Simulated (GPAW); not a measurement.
# Quasiparticle gap of RbBr (honeycomb monolayer) in GPAW, part 2 of 2

Aim: the G0W0 gap of RbBr (honeycomb monolayer) on PBE, step by step.

GPAW 26.7.0; PBE and many-body steps on it, plane waves. Known limits of the many-body steps: not at the basis limit; no spin-orbit coupling.

So far. Step 3 (Ground state): The gap is direct, at Γ. Step 4 (Empty states on the mesh, 6×6×1 mesh, 530 bands): On this mesh the gap is 4.175 eV.

### 5. Screening and self-energy, 6×6×1 mesh, 242 bands, screening to 48 eV

G0W0 replaces the xc potential by the self-energy, built once from these orbitals. Only a window of levels is corrected, while the sums run over the empty bands that the input names.

This step: G0W0 on PBE, plane waves, PAW.

Input file run.py:

```python
import json
import numpy as np
from gpaw.mpi import world
from gpaw.response.g0w0 import G0W0

gw = G0W0('full.gpw',
    filename='gw',
    kpts=[0],
    bands=(6, 10),
    ecut=48,
    nbands=242,
    truncation='2D',
    integrate_gamma='sphere',
    q0_correction=True,
    frequencies={'type': 'nonlinear', 'domega0': 0.15, 'omega2': 15.0},
    eta=0.1,
    nblocksmax=True)
gw.calculate()
res = {mode: {k: v for k, v in r.items() if k != 'sigma_eskwn'}
       for mode, r in gw.all_results.items()}

if world.rank == 0:
    with open('result.json', 'w') as f:
        json.dump(res, f, default=lambda x: x.tolist())
```

On the command line:

```console
$ mpirun -n 8 gpaw python run.py
```

Numbers of over 12 decimals in the logs are rounded to 6 here.

Output:

```text
Using integrator: PointIntegrator
NonLinearFrequencyDescriptor(from 0.000 to 76.710 eV, 165 points)
Nonperiodic BCs:  [False False  True]
Using integrator: PointIntegrator
NonLinearFrequencyDescriptor(from 0.000 to 76.710 eV, 165 points)
Nonperiodic BCs:  [False False  True]
Applying analytical 2D correction to W:
    Evaluating Gamma point contribution to W on a 13x13x1 grid
  ___  _ _ _
 |   || | | |
 | | || | | |
 |__ ||_____|
 |___|

BZ k-points: Symmetries present (total): 6

  [... matrices ...]
36 k-points: 6 x 6 x 1 Monkhorst-Pack grid + [1/12,1/12,0.000000]
7 k-points in the irreducible part of the Brillouin zone
       k-points in crystal coordinates                weights
   0:     0.00000000    0.00000000    0.00000000          1/36
   1:     0.16666667    0.00000000    0.00000000          6/36
   2:     0.33333333   -0.16666667    0.00000000          6/36
   3:     0.33333333    0.00000000    0.00000000          6/36
   4:     0.33333333    0.33333333    0.00000000          2/36
   5:     0.50000000    0.33333333    0.00000000         12/36
   6:     0.50000000    0.50000000    0.00000000          3/36

Distributing spins, k-points and bands (1 x 1 x 4) over 1 process
Number of blocks: 8

Quasi particle states:
k-points (IBZ indices): [0]
Band range: (6, 10)
  [... matrices ...]
Computational parameters:
Plane wave cut-off: 48 eV
Number of bands: 242
Coulomb cutoff: 2D
Broadening: 0.1 eV

fxc modes: GW
Kernel: RPA
Using full-frequency real axis integration
Summing all q:

Calculating screened Coulomb potential
2D Coulomb truncation
NonLinearFrequencyDescriptor(from 0.000 to 76.710 eV, 165 points)
Removing empty qpoint cache files...

Calculating chi0 body with:
    Ground state adapter containing:
    Number of spins: 1
    Number of kpoints: 36
    Number of irreducible kpoints: 7
    Number of completely occupied states: 8
    Number of partially occupied states: 8
    Occupied states memory: 5.359375 M / cpu

    Linear response parametrization:
    q_c: [1.3877787807814457e-17, 1.3877787807814457e-17, 0.0]
    Number of frequency points: 165
    Planewave cutoff: 48.0
    Number of bands: 242
    Number of planewaves: 271
    Broadening (eta): 0.1
    comm.size: 8
    kncomm.size: 1
    blockcomm.size: 8

    Memory estimate of potentially large arrays:
        chi0_wGG: 23.112803 M / cpu
Integrating chi0 body.

Symmetries of q_c:
    Direct symmetries (Uq -> q): 6
    Indirect symmetries (TUq -> q): 6
In total 12 allowed symmetries.

  [... matrices ...]
7 groups of equivalent kpoints. 80.555556% reduction.

Integral kind: spectral function
Integrating chi0 head and wings.

Symmetries of q_c:
    Direct symmetries (Uq -> q): 6
    Indirect symmetries (TUq -> q): 6
In total 12 allowed symmetries.

  [... matrices ...]
7 groups of equivalent kpoints. 80.555556% reduction.

Integral kind: spectral function wings

Calculating chi0 body with:
    Ground state adapter containing:
    Number of spins: 1
    Number of kpoints: 36
    Number of irreducible kpoints: 7
    Number of completely occupied states: 8
    Number of partially occupied states: 8
    Occupied states memory: 5.359375 M / cpu

[... the further q-points ...]

Results:
f:      Occupation numbers
eps:     KS-eigenvalues [eV]
vxc:     KS vxc [eV]
exx:     Exact exchange [eV]
sigma:   Self-energies [eV]
dsigma:  Self-energy derivatives
Z:       Renormalization factors
qp:      QP-energies [eV]

k-point 0 (0): (0.000, 0.000, 0.000)                GW
band       f     eps     vxc     exx   sigma  dsigma       Z      qp
                                                                   GW
   6   1.000  -4.470 -14.669 -18.645   1.233  -0.200   0.833  -6.756
   7   1.000  -4.272 -14.206 -18.251   1.209  -0.198   0.835  -6.639
   8   0.000  -0.097  -4.048  -1.645  -1.206  -0.078   0.927   1.014
   9   0.000   1.494  -3.084  -1.309  -0.789  -0.067   0.937   2.418
```

Wall time 2.2 min (8 MPI ranks of Intel Xeon Platinum 8259CL at 2.50GHz (Skylake/Cascade Lake), shared host); peak memory 4 GiB.

Numbers from this step:

- G0W0 gap on the points computed: 7.653 eV
- least direct G0W0 gap on the computed points: 7.653 eV
- Z at the valence top: 0.8348
- Z at the conduction bottom: 0.9275
- starting gap on the mesh: 4.175 eV
- k of the valence top: 0, 0, 0
- k of the conduction bottom: 0, 0, 0

The gap on the mesh goes from 4.18 eV to 7.65 eV, a correction of +3.48 eV.

Limits: finite bands, cutoff and mesh; no spin-orbit coupling. v1 is the top filled band, c1 the lowest empty one. Levels before and after the correction, in eV, zero at the valence-band top of each column:

|  | conduction bottom | valence top |
| --- | --- | --- |
| Kohn-Sham | 4.18 | 0.00 |
| G0W0 | 7.65 | 0.00 |

|  | level | energy (eV) |
| --- | --- | --- |
| Kohn-Sham | Γ v2 | -0.198 |
| Kohn-Sham | Γ v1 | 0.000 |
| Kohn-Sham | Γ c1 | 4.175 |
| Kohn-Sham | Γ c2 | 5.766 |
| G0W0 | Γ v2 | -0.117 |
| G0W0 | Γ v1 | 0.000 |
| G0W0 | Γ c1 | 7.653 |
| G0W0 | Γ c2 | 9.057 |

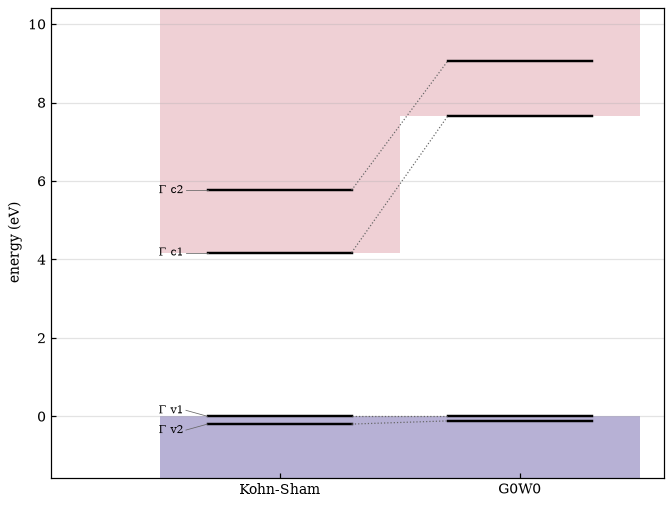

Levels before and after the correction. Shaded: valence and conduction bands.

### 6. Where the time went

Times are wall times on the hardware named with each run, good to a factor of about two.

| step | time | share | memory (GiB) |
| --- | --- | --- | --- |
| relaxation | 51 s | 12 % | 2.2 |
| ground state | 7.4 s | 2 % | 1.4 |
| empty states on the mesh | 3.8 min | 54 % | 22 |
| screening and self-energy | 2.2 min | 32 % | 4.0 |

### 7. Summary of results

| Item | Value |
| --- | --- |
| PBE gap | 4.18 eV, direct |
| G0W0 gap on the mesh | 7.65 eV |
| GW settings | 6×6×1 mesh, 242 bands, screening to 48 eV, full frequency, Hilbert transform |
| known limits | not at the basis limit; no spin-orbit coupling |

What this shows: G0W0 moves the gap on the mesh from 4.18 eV to 7.65 eV (+3.48 eV), with Z of 0.83 and 0.93 at the edges. Only 1 of the mesh's irreducible points was corrected, so a valley elsewhere could overtake. The dearest step here is «empty states on the mesh». Bands and cutoff are finite, so the gap is not at the basis limit. The miss can reach some tenths of an eV and take either sign; the mesh is an error of its own. These stock PAW sets were not made for GW; the filled d or f shell of Br lies in the frozen core, which bears on start and correction. In the G0W0 run levels were corrected at 1 k point alone, so a gap called «on the mesh» is the least over those, and an edge elsewhere would be missed. The many-body steps are scalar-relativistic: spin-orbit coupling is not in them.

[Paths, hosts, dates, memory and timing lines, banners, echoed tables and standing remarks are left out of the program output.]

[Logs are printed without paths, hosts, clocks, repeated set-up lines and the standing remarks that a program may print on its own settings, such as how far it seeks lower states.]

[Runs of the session that timed out or met a known fault of the program may be left out.]

[Hosts, paths, dates, database ids (printed as entryN), source tags and the programs' standing remarks are cut or masked in the printed files.]
